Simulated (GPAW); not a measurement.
**STM contrast on 1T-SrBr2 monolayer**

Wanted: filled- and empty-state images of 1T-SrBr2 monolayer, with its work function.

Method: GPAW, PAW setups; layer in a repeated cell with vacuum, relaxation of atoms and in-plane cell, in the first sound run; inputs show where later runs differ, in GPAW 26.7.0.

**1. The starting structure**

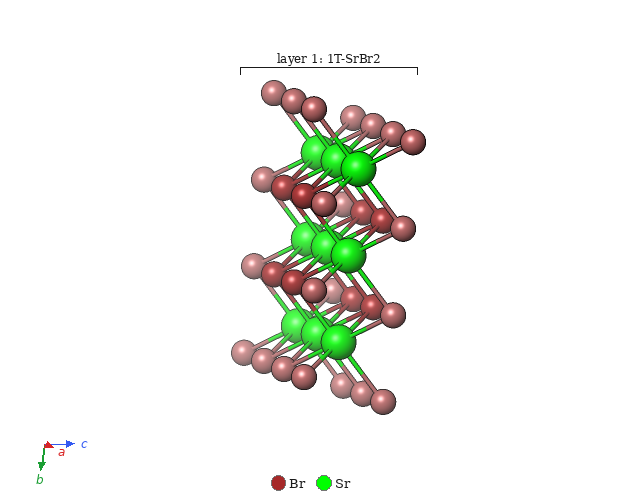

The cell as given, from the side, with the c axis across the page (bromine red, strontium green). 2×2×1 cells are drawn. Some periodic images of atoms are drawn too.

The cell holds 3 atoms: 2 Br and 1 Sr. Its edges and angles: a = 4.258 Å, b = 4.258 Å, c = 19.686 Å, α = 90.0°, β = 90.0°, γ = 120.0°. Vacuum lies along c.

**2. Relaxation**

The atoms are relaxed first, since the surface dipole, and with it the work function, follows the positions of the outer layers.

The input, run.py:

```python
import json
import numpy as np
from ase import Atoms
from ase.filters import FrechetCellFilter
from ase.optimize import BFGS
from gpaw import GPAW, PW

slab = Atoms(
    ['Br', 'Sr', 'Br'],
    positions=[
        [2.12913, 1.22926, 8.00000],
        [0.00000, 0.00000, 9.84282],
        [-0.00000, 2.45851, 11.68564]],
    cell=[[4.25826, 0.0, 0.0], [-2.12913, 3.68777, 0.0], [0.0, 0.0, 19.6856]],
    pbc=[True, True, True])

slab.calc = GPAW(mode=PW(600), xc='PBE', kpts={'size': (9, 9, 1), 'gamma': True},
                 occupations={'name': 'fermi-dirac', 'width': 0.05}, nbands='160%',
                 convergence={'density': 1e-05}, maxiter=200,
                 symmetry={'tolerance': 1e-3}, txt='slab.txt')
result = {}
# The in-plane cell is free; stress needs a cell that repeats along all three vectors
path = []
opt = BFGS(FrechetCellFilter(slab, mask=[1, 1, 0, 0, 0, 1]), maxstep=0.2)
opt.attach(lambda: path.append((slab.get_potential_energy(), slab.positions.tolist(), slab.get_forces().tolist())))
result['relaxed'] = bool(opt.run(fmax=0.02, steps=45))
result['path'] = path
result['cell'] = slab.cell.tolist()
print('in-plane lattice', slab.cell.cellpar().round(4)[[0, 1, 5]])
energy = slab.get_potential_energy()
fermi = slab.calc.get_fermi_level()
v = slab.calc.get_electrostatic_potential().mean((0, 1)) - fermi
n = slab.calc.get_pseudo_density().mean((0, 1))
L = slab.cell[2, 2]
z = np.arange(len(v)) * L / len(v)
low, high = slab.positions[:, 2].min(), slab.positions[:, 2].max()
below, above = np.interp([low - 5.8, high + 5.8], z, v)
slopes = [np.interp(x, z, np.gradient(v, z)) for x in (low - 5.8, high + 5.8)]
eps = np.array([[slab.calc.get_eigenvalues(k, s) for k in range(len(slab.calc.get_ibz_k_points()))]
                for s in range(slab.calc.get_number_of_spins())]) - fermi
top, bottom = eps[eps < 0].max(), eps[eps > 0].min()
dipole = slab.get_dipole_moment()[2]
print(f'energy {energy:.4f} eV, Fermi level {fermi:.4f} eV, dipole {dipole:.5f} e A')
print(f'potential 5.8 A off the faces, from the Fermi level: lower {below:.4f} eV, upper {above:.4f} eV')
print(f'slope of the potential there: lower {slopes[0]:.5f}, upper {slopes[1]:.5f} eV/A')
print(f'nearest levels on the mesh: {top:.4f} and {bottom:.4f} eV')
print('magnetic moment', round(slab.get_magnetic_moment(), 3))
result.update(energy=energy, fermi=fermi, dipole=dipole, below=below, above=above, slopes=slopes, edges=[top, bottom],
              z=z.tolist(), v=v.tolist(), n=n.tolist(), positions=slab.positions.tolist(),
              forces=slab.get_forces(apply_constraint=False).tolist(), moments=slab.get_magnetic_moments().tolist())
json.dump(result, open('result.json', 'w'))
```

Command:

```bash
$ OMP_NUM_THREADS=1 OPENBLAS_NUM_THREADS=1 python run.py
```

What it wrote:

```text
Step          Energy          fmax
BFGS:    0      -11.123189        0.442444
BFGS:    1      -11.132154        0.424343
BFGS:    2      -11.289326        0.259830
BFGS:    3      -11.295350        0.236606
BFGS:    4      -11.300054        0.200871
BFGS:    5      -11.308155        0.167543
BFGS:    6      -11.313069        0.076774
BFGS:    7      -11.314154        0.014213
in-plane lattice [  4.6207   4.6207 120.    ]
energy -11.3142 eV, Fermi level -2.5088 eV, dipole 0.00045 e A
potential 5.8 A off the faces, from the Fermi level: lower 4.9063 eV, upper 4.9051 eV
slope of the potential there: lower 0.00024, upper 0.00023 eV/A
nearest levels on the mesh: -2.5854 and 2.4186 eV
magnetic moment 0.0
```

Elapsed: 5.9 min, on 1 thread of Arm Neoverse V1, shared host; peak memory 0.43 GiB.

Numbers from this step:

| Property | Result |
| --- | --- |
| dipole along the normal | 4.47e-4 e·Å |
| levels nearest the Fermi level on the mesh | -2.585, 2.419 eV from the Fermi level |

The electrostatic potential energy of an electron (without an applied field's), less the Fermi level, planar mean by z:

```csv
z (Å),"electrostatic potential energy of an electron (without an applied field's), less the Fermi level, planar mean (eV)"
0,4.91
1,4.91
2,4.91
3,4.91
4,4.91
5,4.91
6,4.88
7,4.33
8,-4.69
9,-2.84
10,-9.02
11,-4.83
12,0.275
13,4.69
14,4.89
15,4.90
16,4.90
17,4.91
18,4.91
19,4.91
```

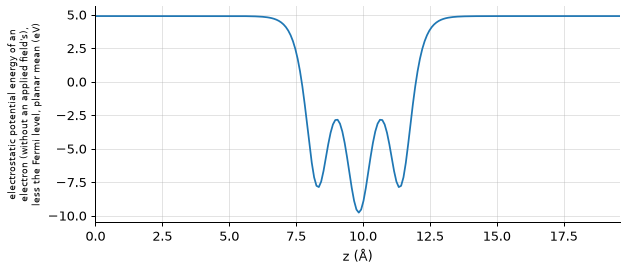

Electrostatic potential energy of an electron (without an applied field's), less the Fermi level, planar mean, plotted against z.

Pseudo valence density, planar mean against z:

```csv
z (Å),"pseudo valence density, planar mean (e/Å³)"
4,2.6e-6
5,6.1e-5
6,0.00137
7,0.0314
8,0.223
9,0.245
10,0.407
11,0.251
12,0.181
13,0.0116
14,5.2e-4
15,2.3e-5
```

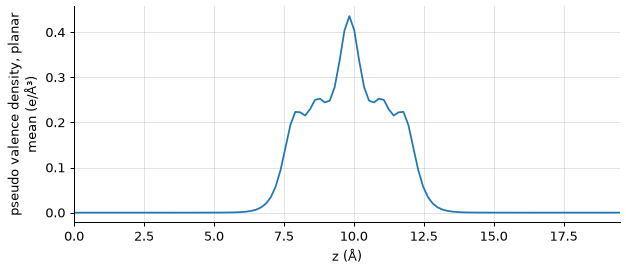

Pseudo valence density, planar mean, plotted against z.

The relaxation lowered the energy of the cell by 0.191 eV (energies extrapolated to zero smearing; the optimiser's log prints free energies). The largest force left on a free atom is 0.0057 eV/Å.

**3. Plane waves, PBE**

The work function is the vacuum plateau of the electrostatic potential less the Fermi level; a dipole layer lets the two faces have plateaus of their own.

This step: GPAW, PAW setups; slab in vacuum (GPAW 26.7.0).

The cell differs from the one that the last finished run ended in (c 19.686 → 19.115 Å).

The input, run.py:

```python
import json
import numpy as np
from ase import Atoms
from ase.dft.stm import STM
from gpaw import GPAW, PW

slab = Atoms(
    ['Br', 'Sr', 'Br'],
    positions=[
        [2.31036, 1.33389, 8.00000],
        [0.00000, 0.00000, 9.55736],
        [-0.00000, 2.66777, 11.11472]],
    cell=[[4.62072, -0.0, 0.0], [-2.31036, 4.00167, 0.0], [0.0, 0.0, 19.1147]],
    pbc=[True, True, False])

slab.calc = GPAW(mode=PW(400), xc='PBE', kpts={'size': (9, 9, 1), 'gamma': True},
                 occupations={'name': 'fermi-dirac', 'width': 0.05}, nbands='160%',
                 convergence={'density': 1e-05}, maxiter=200,
                 poissonsolver={'dipolelayer': 'xy'},
                 symmetry={'tolerance': 1e-3}, txt='slab.txt')
result = {}
energy = slab.get_potential_energy()
fermi = slab.calc.get_fermi_level()
v = slab.calc.get_electrostatic_potential().mean((0, 1)) - fermi
n = slab.calc.get_pseudo_density().mean((0, 1))
L = slab.cell[2, 2]
z = np.arange(len(v)) * L / len(v)
low, high = slab.positions[:, 2].min(), slab.positions[:, 2].max()
below, above = np.interp([low - 5.8, high + 5.8], z, v)
slopes = [np.interp(x, z, np.gradient(v, z)) for x in (low - 5.8, high + 5.8)]
eps = np.array([[slab.calc.get_eigenvalues(k, s) for k in range(len(slab.calc.get_ibz_k_points()))]
                for s in range(slab.calc.get_number_of_spins())]) - fermi
top, bottom = eps[eps < 0].max(), eps[eps > 0].min()
dipole = slab.get_dipole_moment()[2]
print(f'energy {energy:.4f} eV, Fermi level {fermi:.4f} eV, dipole {dipole:.5f} e A')
print(f'potential 5.8 A off the faces, from the Fermi level: lower {below:.4f} eV, upper {above:.4f} eV')
print(f'slope of the potential there: lower {slopes[0]:.5f}, upper {slopes[1]:.5f} eV/A')
print(f'nearest levels on the mesh: {top:.4f} and {bottom:.4f} eV')
print('magnetic moment', round(slab.get_magnetic_moment(), 3))
result.update(energy=energy, fermi=fermi, dipole=dipole, below=below, above=above, slopes=slopes, edges=[top, bottom],
              z=z.tolist(), v=v.tolist(), n=n.tolist(), positions=slab.positions.tolist(),
              forces=slab.get_forces(apply_constraint=False).tolist(), moments=slab.get_magnetic_moments().tolist())

# Images need the states of the whole zone, up to time reversal
slab.calc = slab.calc.fixed_density(symmetry={'point_group': False}, txt='states.txt', nbands='250%',
                                    convergence={'bands': 'CBM+1.3'})
stm = STM(slab)
result['stm'] = []
for bias in [-1.0, 1.0]:
    height = high + 3.0
    current = stm.get_averaged_current(bias, height)
    x, y, h = stm.scan(bias, current)
    i, f = divmod(height / L * stm.ldos.shape[2], 1)
    I = abs((1 - f) * stm.ldos[:, :, int(i)] + f * stm.ldos[:, :, int(i) + 1])
    print(f'bias {bias} V: mean current at 3.0 A {current:.4e}, corrugation {np.ptp(h):.4f} A')
    result['stm'].append(dict(bias=bias, current=current, h=(h - high).tolist(), I=I.tolist()))
json.dump(result, open('result.json', 'w'))
```

What it wrote:

```text
energy -11.2914 eV, Fermi level -2.6235 eV, dipole 0.00021 e A
potential 5.8 A off the faces, from the Fermi level: lower 5.0932 eV, upper 5.0908 eV
slope of the potential there: lower 0.00001, upper -0.00001 eV/A
nearest levels on the mesh: -2.3991 and 2.6058 eV
magnetic moment 0.0
bias -1.0 V: mean current at 3.0 A 0.0000e+00, corrugation 0.0000 A
bias 1.0 V: mean current at 3.0 A 0.0000e+00, corrugation 0.0000 A
```

Elapsed: 2 min, on 1 thread; peak memory 0.45 GiB.

This step gave:

| Quantity | Value |
| --- | --- |
| dipole along the normal | 2.11e-4 e·Å |
| levels nearest the Fermi level on the mesh | -2.399, 2.606 eV from the Fermi level |
| upper work function | 5.091 eV |
| lower work function | 5.093 eV |
| upper ionisation energy | 7.490 eV |

The electrostatic potential energy of an electron (without an applied field's), less the Fermi level, planar mean by z:

```csv
z (Å),"electrostatic potential energy of an electron (without an applied field's), less the Fermi level, planar mean (eV)"
0,5.09
1,5.09
2,5.09
3,5.09
4,5.09
5,5.09
6,5.03
7,3.70
8,-7.57
9,-4.09
10,-5.40
11,-7.41
12,3.11
13,5.00
14,5.09
15,5.09
16,5.09
17,5.09
18,5.09
19,5.09
```

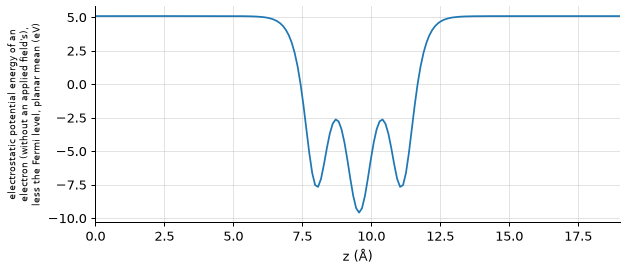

Electrostatic potential energy of an electron (without an applied field's), less the Fermi level, planar mean, plotted against z.

Table of pseudo valence density, planar mean by z:

```csv
z (Å),"pseudo valence density, planar mean (e/Å³)"
4,6.2e-6
6,0.00343
8,0.220
10,0.305
12,0.102
14,2.1e-4
16,0
```

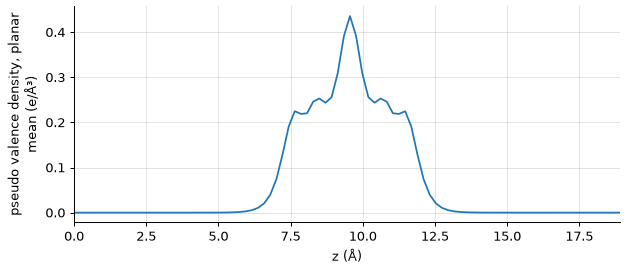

Pseudo valence density, planar mean, plotted against z.

The layer is gapped, so the Fermi level lies somewhere inside the gap, set by smearing and numerics, and these work functions are no property of the material; the band edges below the vacuum level are. The potential is flat to 6.4e-6 eV/Å where it is read, so the vacuum is wide enough. At -1 and 1 V the search found no usable constant-current contour near the set height, since the window lies inside the gap and carries no current, so the printed corrugation is no image; it is left out.

**4. Outcome**

```json
{
  "work function, both faces (Fermi level placed in the gap by the smearing)": "5.09 eV",
  "ionisation energy from the upper face (highest filled level on the mesh)": "7.49 eV",
  "electron affinity from the upper face (lowest empty Kohn-Sham level on the mesh)": "2.49 eV",
  "dipole along the normal": "2.1e-4 e Å"
}
```

**Reading.** With plane waves and PBE the ionisation energy from the upper face is 7.49 eV and the Kohn-Sham electron affinity 2.49 eV. The levels nearest the Fermi level on the mesh lie 5.00 eV apart, so the slab is gapped there: the smearing puts the Fermi level inside the gap, and from either face the ionisation energy is the work function plus 2.4 eV. Both are Kohn-Sham levels on the mesh, and semilocal gaps are too small, so the affinity tends to come out too large and the ionisation energy too small. The starting lattice was a guess from atomic radii; the relaxation moved it by 9 %. The small printed dipole stands for a step of -2.1 meV from the lower to the upper face, and the probes find -2.3 meV; values this small are near the numerical noise of both. The layer's cell and atoms come from the relaxation; spin-orbit coupling and temperature are left out.

[Logs are printed without paths, hosts, clocks, repeated set-up lines and the standing remarks that a program may print on its own settings, such as how far it seeks lower states.]

[Hosts, paths, dates, database ids (printed as entryN), source tags and the programs' standing remarks are cut or masked in the printed files.]
